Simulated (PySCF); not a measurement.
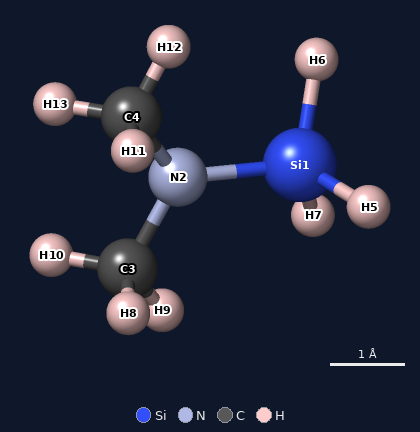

*The structure as given in the input (ball-and-stick view, seen at a tilt; atoms are numbered from 1 in the order of the input).*

## Geometry relaxation of C₂H₉NSi

- system: C₂H₉NSi, SMILES CN(C)[SiH3]
- method: PBE0-D3(BJ)/def2-SVPD geometry optimisation, gas phase (PySCF 2.14.0)

**Input file**
```
{"job": {"xc": "PBE0", "basis": "def2-SVPD", "d3": "d3bj", "grid": 2, "kind": "geom"}, "charge": 0, "multiplicity": 1}
Si     0.141120     0.003710    -1.644372
N     -0.049475     0.207440     0.052234
C     -1.239267    -0.234412     0.733275
C      1.088716     0.265777     0.933020
H      0.477186    -1.358884    -2.096787
H      1.229210     0.906655    -2.016877
H     -1.146393     0.386495    -2.221475
H     -1.135747    -1.256660     1.119970
H     -2.085024    -0.207800     0.051200
H     -1.448513     0.426629     1.579988
H      1.353149    -0.723487     1.328756
H      1.947272     0.664637     0.399062
H      0.867766     0.919901     1.782007
```

The first line tells a small driver script what to run in PySCF; the rest is the geometry in Å.

Hardware: 1 CPU thread, shared host.

Launched with:
```bash
OMP_NUM_THREADS=1 python <driver script> task.json out
```

**What the program printed**
```
step   0  E = -425.40485767  max force = 0.012506
step   1  E = -425.40718410  max force = 0.002086
step   2  E = -425.40723133  max force = 0.000721
step   3  E = -425.40723489  max force = 0.000220
optimisation converged
```

**Trajectory as extended XYZ (Å, eV, eV/Å), 4 frames, from step=0 to step=3**
```
13
Properties=species:S:1:pos:R:3:forces:R:3 step=0 energy=-11575.85580
Si    0.1411    0.0037   -1.6444   -0.0485   0.1137   0.2783
N    -0.0495    0.2074    0.0522   -0.0465  -0.0332   0.6431
C    -1.2393   -0.2344    0.7333    0.3083   0.0826  -0.2489
C     1.0887    0.2658    0.9330   -0.2677  -0.0412  -0.2990
H     0.4772   -1.3589   -2.0968    0.1271  -0.4912  -0.1973
H     1.2292    0.9067   -2.0169    0.4436   0.3173  -0.3303
H    -1.1464    0.3865   -2.2215   -0.4792   0.1214  -0.4095
H    -1.1358   -1.2567    1.1200   -0.0566  -0.3024   0.1530
H    -2.0850   -0.2078    0.0512   -0.4076  -0.0112  -0.1587
H    -1.4485    0.4266    1.5800   -0.1462   0.1515   0.2367
H     1.3532   -0.7235    1.3288    0.1515  -0.2593   0.1701
H     1.9473    0.6646    0.3991    0.3964   0.1607  -0.0905
H     0.8678    0.9199    1.7820    0.0254   0.1914   0.2530
13
Properties=species:S:1:pos:R:3:forces:R:3 step=1 energy=-11575.91910
Si    0.1439    0.0389   -1.6366    0.0372  -0.0993  -0.1073
N    -0.0360    0.1873    0.0840   -0.0148   0.0625  -0.0454
C    -1.2386   -0.2512    0.7450   -0.0446  -0.0316   0.0687
C     1.1137    0.2576    0.9490    0.0443  -0.0128   0.0719
H     0.4879   -1.3502   -2.1103   -0.0132   0.0507   0.0091
H     1.2494    0.9413   -2.0810   -0.0182  -0.0023   0.0491
H    -1.1477    0.4186   -2.2859    0.0087   0.0033   0.0511
H    -1.1576   -1.2834    1.1430   -0.0031   0.0304  -0.0220
H    -2.0967   -0.2235    0.0579    0.0288   0.0053   0.0072
H    -1.4727    0.4103    1.5990   -0.0032  -0.0166  -0.0316
H     1.4005   -0.7307    1.3630   -0.0067   0.0305  -0.0222
H     1.9846    0.6615    0.4126   -0.0295  -0.0079   0.0020
H     0.9110    0.9242    1.8070    0.0143  -0.0123  -0.0304
13
Properties=species:S:1:pos:R:3:forces:R:3 step=2 energy=-11575.92039
Si    0.1449    0.0338   -1.6364    0.0147  -0.0240  -0.0371
N    -0.0356    0.1871    0.0839   -0.0150   0.0309   0.0043
C    -1.2398   -0.2513    0.7438   -0.0057  -0.0162   0.0220
C     1.1152    0.2584    0.9487    0.0110  -0.0121   0.0179
H     0.4876   -1.3505   -2.1153   -0.0021   0.0066  -0.0008
H     1.2491    0.9411   -2.0689    0.0037   0.0024   0.0101
H    -1.1495    0.4186   -2.2733   -0.0059   0.0004   0.0091
H    -1.1602   -1.2827    1.1412   -0.0004   0.0030  -0.0041
H    -2.0937   -0.2238    0.0528   -0.0009   0.0017  -0.0019
H    -1.4784    0.4105    1.5951    0.0024   0.0015  -0.0066
H     1.4027   -0.7285    1.3627   -0.0006   0.0032  -0.0039
H     1.9833    0.6604    0.4081    0.0005   0.0016  -0.0020
H     0.9162    0.9275    1.8044   -0.0016   0.0009  -0.0071
13
Properties=species:S:1:pos:R:3:forces:R:3 step=3 energy=-11575.92048
Si    0.1462    0.0326   -1.6377   -0.0033  -0.0013  -0.0023
N    -0.0368    0.1870    0.0830   -0.0045   0.0113   0.0088
C    -1.2403   -0.2515    0.7450    0.0002  -0.0051  -0.0061
C     1.1144    0.2581    0.9478    0.0052  -0.0035  -0.0003
H     0.4894   -1.3502   -2.1186    0.0007  -0.0016  -0.0013
H     1.2511    0.9417   -2.0644    0.0016  -0.0008   0.0010
H    -1.1491    0.4187   -2.2720   -0.0016  -0.0014  -0.0011
H    -1.1601   -1.2824    1.1429    0.0011  -0.0006  -0.0005
H    -2.0947   -0.2245    0.0546   -0.0014   0.0003  -0.0009
H    -1.4779    0.4117    1.5952    0.0010   0.0016   0.0008
H     1.4019   -0.7285    1.3620   -0.0002  -0.0010   0.0003
H     1.9822    0.6597    0.4064    0.0018   0.0007   0.0003
H     0.9156    0.9283    1.8024   -0.0004   0.0014   0.0013
```

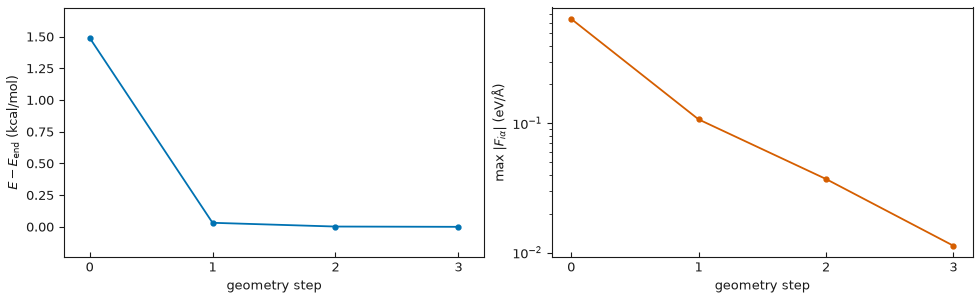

*Progress of the relaxation, step by step (steps are counted from 0).*

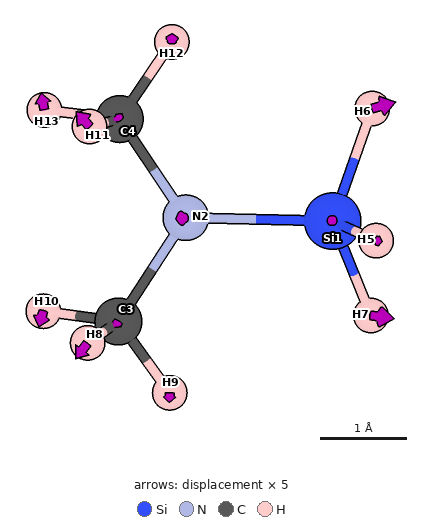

*The starting structure with the displacements as pink arrows, magnified 5 times (ball-and-stick view, seen at a tilt). The two geometries are laid on each other by the best rigid fit.*

After 3 geometry steps the energy has fallen by 1.49 kcal/mol. The largest force component goes from 0.64 to 0.011 eV/Å. The atom that moves furthest after the best rigid fit is H7 (0.062 Å). By element the largest moves are H 0.062 Å, N 0.033 Å, C 0.019 Å, Si 0.018 Å. Distances before and after: Si1–H6 1.462 → 1.493 Å, Si1–H5 1.475 → 1.504 Å, Si1–N2 1.719 → 1.737 Å, C3–H8 1.098 → 1.108 Å. Among the angles that change: N2–Si1–H6 105.1° → 107.9°. (Atoms are counted from 1 in the order of the input.)

**Results in brief**

- outcome: converged
- total energy: −425.407235 hartree
- dipole moment: 0.88 D
- point group: Cs
- wall time: 62 s
- peak memory: 0.6 GiB

Hardware: one thread of Arm Neoverse N1. The machine was shared with other jobs.
